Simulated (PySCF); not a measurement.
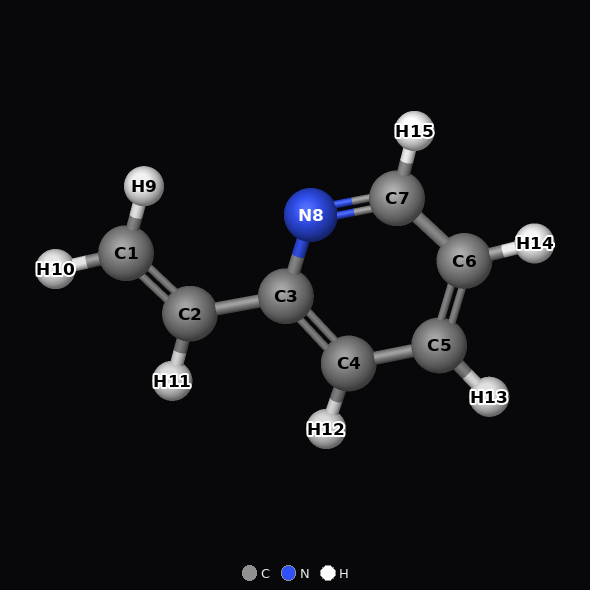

The geometry was computed by an optimisation with PBE0-D3(BJ)/def2-SVP. No frequency run is at hand to confirm it as a minimum. Level of theory: B3LYP/pcJ-0 indirect spin-spin coupling, non-relativistic, gas phase (PySCF 2.14.0). Isotopes: 13C, 1H, 15N.

Give the spin–spin coupling constants of these pairs, with the number of bonds between them: C3/N8, C7/N8, C2/N8, C4/N8, C6/N8, N8/H15, C1/N8, C5/N8, N8/H14, N8/H11.

| pair | bonds apart | J (Hz) |
| --- | --- | --- |
| C3, N8 | 1 | 4.7 |
| C7, N8 | 1 | 6.0 |
| C2, N8 | 2 | −7.1 |
| C4, N8 | 2 | 2.5 |
| C6, N8 | 2 | 1.9 |
| N8, H15 | 2 | −11.3 |
| C1, N8 | 3 | −4.1 |
| C5, N8 | 3 | −2.3 |
| N8, H14 | 3 | −0.9 |
| N8, H11 | 3 | −3.9 |

The B3LYP/pcJ-0 indirect spin-spin coupling run behind this (15 atoms in its input) took 23 s of wall time on one thread (processor not recorded).
